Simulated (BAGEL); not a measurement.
**C2F4O (SMILES O=C(F)C(F)(F)F): HF/cc-pVDZ (density fitting with cc-pvqz-jkfit)**

Aim: the vertical ionisation energy of C2F4O at HF/cc-pVDZ (density fitting with cc-pvqz-jkfit), from 2 runs. 

Program for the calculation: BAGEL 1.2.2.

2 further runs of the same task are left out: 2 set aside as unsound or not needed.

## (1) The molecule

C2F4O has 7 atoms, charge 0, and is taken as a singlet. SMILES: `O=C(F)C(F)(F)F`. The shape is that of a PBE0-D4/def2-TZVP optimisation.

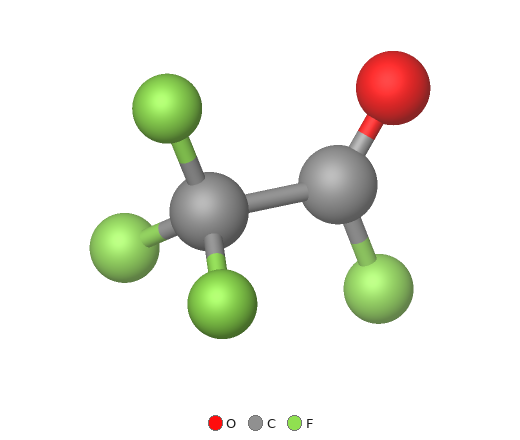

The structure, seen from a chosen angle (oxygen red, carbon grey, fluorine green).

## (2) A single-point energy at HF/cc-pVDZ (density fitting with cc-pvqz-jkfit)

job.json reads:

```json
{ "bagel": [

{
  "title": "molecule",
  "basis": "cc-pvdz.json",
  "df_basis": "cc-pvqz-jkfit",
  "angstrom": "true",
  "geometry": [
    { "atom": "O", "xyz": [       1.061180,      -1.396170,       0.701140 ] },
    { "atom": "C", "xyz": [       0.088980,      -0.798110,       0.435150 ] },
    { "atom": "F", "xyz": [      -1.136840,      -1.201010,       0.739860 ] },
    { "atom": "C", "xyz": [       0.018150,       0.551850,      -0.306440 ] },
    { "atom": "F", "xyz": [      -0.697880,       0.418270,      -1.418740 ] },
    { "atom": "F", "xyz": [      -0.564330,       1.461580,       0.468830 ] },
    { "atom": "F", "xyz": [       1.230750,       0.963590,      -0.619810 ] }
  ]
},

{ "title": "hf" },

{ "title": "print", "file": "orbitals.molden", "orbitals": "true" }

]}
```

The basis set cc-pVDZ is read from a file made from the Basis Set Exchange's data (not shown).

Run with:

```bash
$ BAGEL_NUM_THREADS=1 BAGEL job.json > job.out
```

The program printed:

```text
* using 1 threads per process

  ===============================================================
  ===============================================================

  *** Geometry ***

  { "atom" : "O", "xyz" : [      2.005340,     -2.638379,      1.324963 ] },
  { "atom" : "C", "xyz" : [      0.168148,     -1.508209,      0.822314 ] },
  { "atom" : "F", "xyz" : [     -2.148316,     -2.269580,      1.398133 ] },
  { "atom" : "C", "xyz" : [      0.034299,      1.042845,     -0.579088 ] },
  { "atom" : "F", "xyz" : [     -1.318802,      0.790416,     -2.681030 ] },
  { "atom" : "F", "xyz" : [     -1.066429,      2.761986,      0.885960 ] },
  { "atom" : "F", "xyz" : [      2.325780,      1.820921,     -1.171271 ] },

  Number of auxiliary basis functions:      742

  Since a DF basis is specified, we compute 2- and 3-index integrals:
    o Being stored without compression. Storage requirement is 0.057 GB

  Number of basis functions:       98
  Number of electrons      :       56

    * METHOD: MOLECULE                             0.75

  *** RHF ***

  === Nuclear Repulsion ===
   336.9822695523

      * DIIS with orbital gradients will be used.

  === RHF iteration (cc-pvdz.json) ===
      0       -547.94032993          0.02134377           0.22
      1       -548.15067868          0.01782860           0.20
      2       -548.38189955          0.00146438           0.21
      3       -548.38466602          0.00077552           0.20
      4       -548.38549329          0.00020938           0.24
      5       -548.38560496          0.00008456           0.20
      6       -548.38562420          0.00003548           0.19
      7       -548.38562701          0.00000862           0.19
      8       -548.38562715          0.00000327           0.19
      9       -548.38562717          0.00000113           0.21
     10       -548.38562717          0.00000053           0.21
     11       -548.38562717          0.00000013           0.22
     12       -548.38562717          0.00000007           0.20
     13       -548.38562717          0.00000002           0.20
     14       -548.38562717          0.00000001           0.19
    * SCF iteration converged.

    * Permanent dipole moment:
           (    0.199483,    -0.168661,     0.080552) a.u.

    * METHOD: HF                                   3.50

    * METHOD: PRINT                                0.05

  ===============================================================
```

Wall time 4.8 s (1 thread of AMD EPYC 7R43 (Zen 3), shared host); peak memory 0.19 GiB.

## (3) The doublet cation

input.json reads:

```json
{ "bagel" : [

{
  "title" : "molecule",
  "basis" : "cc-pvdz.json",
  "df_basis" : "cc-pvqz-jkfit",
  "angstrom" : true,
  "geometry" : [
    { "atom" : "O", "xyz" : [       1.061180,      -1.396170,       0.701140 ] },
    { "atom" : "C", "xyz" : [       0.088980,      -0.798110,       0.435150 ] },
    { "atom" : "F", "xyz" : [      -1.136840,      -1.201010,       0.739860 ] },
    { "atom" : "C", "xyz" : [       0.018150,       0.551850,      -0.306440 ] },
    { "atom" : "F", "xyz" : [      -0.697880,       0.418270,      -1.418740 ] },
    { "atom" : "F", "xyz" : [      -0.564330,       1.461580,       0.468830 ] },
    { "atom" : "F", "xyz" : [       1.230750,       0.963590,      -0.619810 ] }
  ]
},

{
  "title" : "uhf",
  "charge" : 1,
  "nopen" : 1
},

{
  "title" : "print",
  "file" : "orbitals.molden",
  "orbitals" : true
}

]}
```

The basis set cc-pVDZ is read from a file made from the Basis Set Exchange's data (not shown).

Run with:

```bash
$ BAGEL_NUM_THREADS=1 BAGEL input.json > input.out
```

The program printed:

```text
* using 1 threads per process

  ===============================================================
  ===============================================================

  *** Geometry ***

  { "atom" : "O", "xyz" : [      2.005340,     -2.638379,      1.324963 ] },
  { "atom" : "C", "xyz" : [      0.168148,     -1.508209,      0.822314 ] },
  { "atom" : "F", "xyz" : [     -2.148316,     -2.269580,      1.398133 ] },
  { "atom" : "C", "xyz" : [      0.034299,      1.042845,     -0.579088 ] },
  { "atom" : "F", "xyz" : [     -1.318802,      0.790416,     -2.681030 ] },
  { "atom" : "F", "xyz" : [     -1.066429,      2.761986,      0.885960 ] },
  { "atom" : "F", "xyz" : [      2.325780,      1.820921,     -1.171271 ] },

  Number of auxiliary basis functions:      742

  Since a DF basis is specified, we compute 2- and 3-index integrals:
    o Being stored without compression. Storage requirement is 0.057 GB

  Number of basis functions:       98
  Number of electrons      :       56

    * METHOD: MOLECULE                             0.75

  *** Open-shell HF ***

  === Nuclear Repulsion ===
   336.9822695523

      * DIIS with orbital gradients will be used.

  === UHF iteration (cc-pvdz.json) ===
      0       -547.37725012          0.04926767           0.38
      1       -547.55489046          0.04535131           0.37
      2       -547.68701766          0.03507352           0.38
      3       -547.92027716          0.00382535           0.36
      4       -547.93322055          0.00254779           0.36
      5       -547.94419294          0.00166818           0.38
      6       -547.95035610          0.00081683           0.40
      7       -547.95086361          0.00047934           0.38
      8       -547.95135335          0.00030684           0.39
      9       -547.95154431          0.00020452           0.36
     10       -547.95164364          0.00011073           0.41
     11       -547.95166601          0.00003852           0.35
     12       -547.95166849          0.00002008           0.31
     13       -547.95166937          0.00000761           0.33
     14       -547.95166970          0.00000430           0.34
     15       -547.95166986          0.00000273           0.34
     16       -547.95166993          0.00000170           0.32
     17       -547.95166996          0.00000082           0.33
     18       -547.95166997          0.00000034           0.35
     19       -547.95166997          0.00000019           0.32
     20       -547.95166997          0.00000009           0.33
     21       -547.95166997          0.00000005           0.33
     22       -547.95166997          0.00000003           0.37
     23       -547.95166997          0.00000002           0.38
     24       -547.95166997          0.00000001           0.40
     25       -547.95166997          0.00000001           0.39
     26       -547.95166997          0.00000001           0.40
    * SCF iteration converged.

    * S^2 (UHF) is 0.7723

    * Permanent dipole moment:
           (   -0.560075,     1.554290,    -0.821349) a.u.

    * METHOD: UHF                                 10.16

    * METHOD: PRINT                                0.05

  ===============================================================
```

Run time: 12 s. Hardware: 1 thread of AMD EPYC 7R43 (Zen 3), shared host; peak memory 0.19 GiB.

## (4) Outcome

At HF/cc-pVDZ (density fitting with cc-pvqz-jkfit):

| quantity | value |
| --- | --- |
| singlet C2F4O: total energy | -548.38563 Eh |
| singlet C2F4O: dipole moment | 0.69 D |
| singlet C2F4O: HOMO energy | -14.54 eV |
| singlet C2F4O: LUMO energy | 2.95 eV |
| singlet C2F4O: HOMO–LUMO gap | 17.49 eV |
| doublet cation: total energy | -547.95167 Eh |
| doublet cation: ⟨S²⟩ | 0.772 |
| vertical ionisation energy (to the doublet cation) | 11.809 eV |

The vertical ionisation energy comes to 11.81 eV (1139 kJ/mol). −ε(HOMO) before ionisation, 14.54 eV, is 2.73 eV above this ionisation energy.
